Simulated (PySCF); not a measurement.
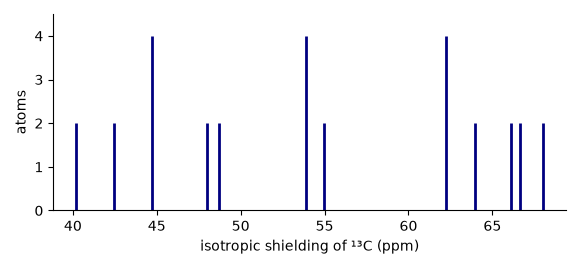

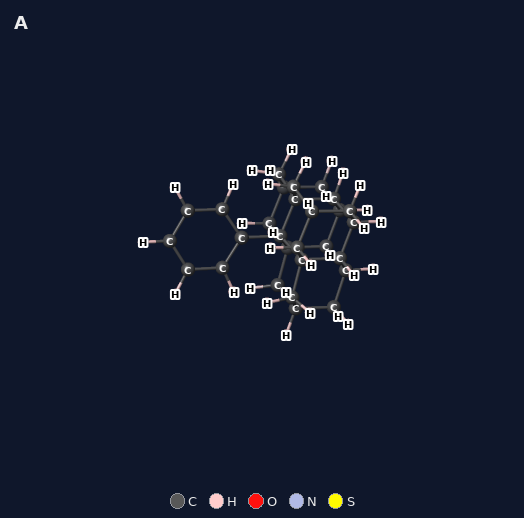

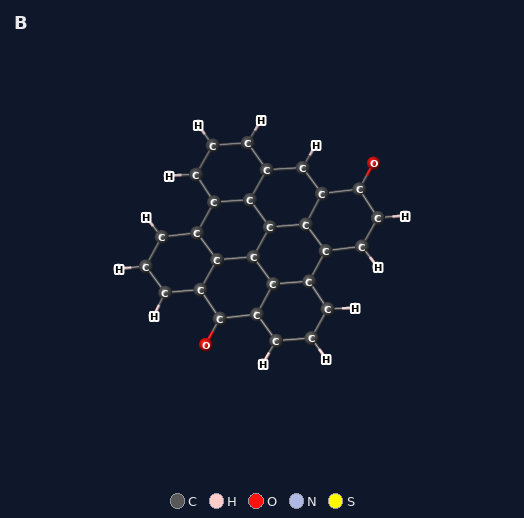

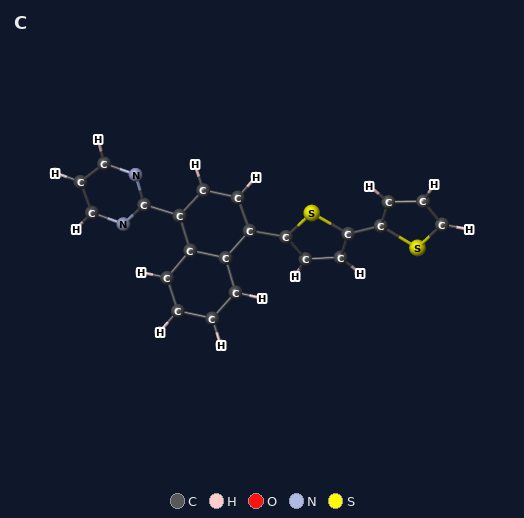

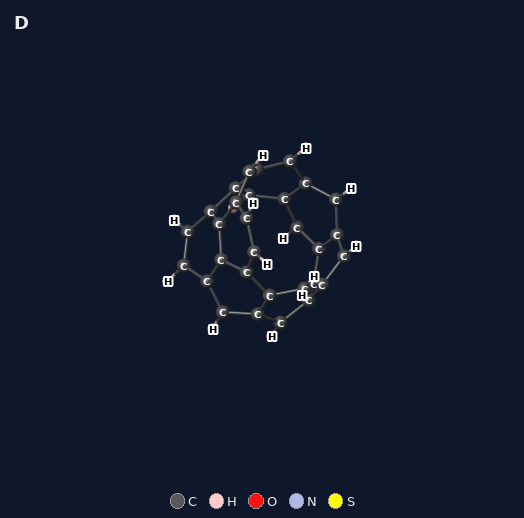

The sticks are computed shieldings of one of the molecules, for one fixed geometry (GFN2-xTB) with near-equal lines merged to their mean. Low shielding means a high chemical shift. Method: GIAO KT3/pcSseg-1 NMR shielding, non-relativistic, gas phase (PySCF 2.14.0).

Which molecule gives this pattern?

Answer. D, `c1c2cc3cc4c5cc3cc2cc2cc3c(cc12)cc1ccc4c2c(ccc3c12)c5`. Its 30 C atoms give lines at 40.2 (2 atoms), 42.5 (2 atoms), 44.7 (4 atoms), 48.0 (2 atoms), 48.7 (2 atoms), 53.9 (4 atoms), 54.9 (2 atoms), 62.2 (4 atoms), 64.0 (2 atoms), 66.1 (2 atoms), 66.7 (2 atoms), 68.0 (2 atoms) ppm.

Cost: 4 timed runs behind this (KT3/pcSseg-1 NMR shielding; inputs of 40 to 60 atoms) took 38 to 90 s of wall time each, on 1 to 2 threads of various AMD EPYC, Arm Neoverse and Intel Xeon processors. The hosts were shared with other jobs.
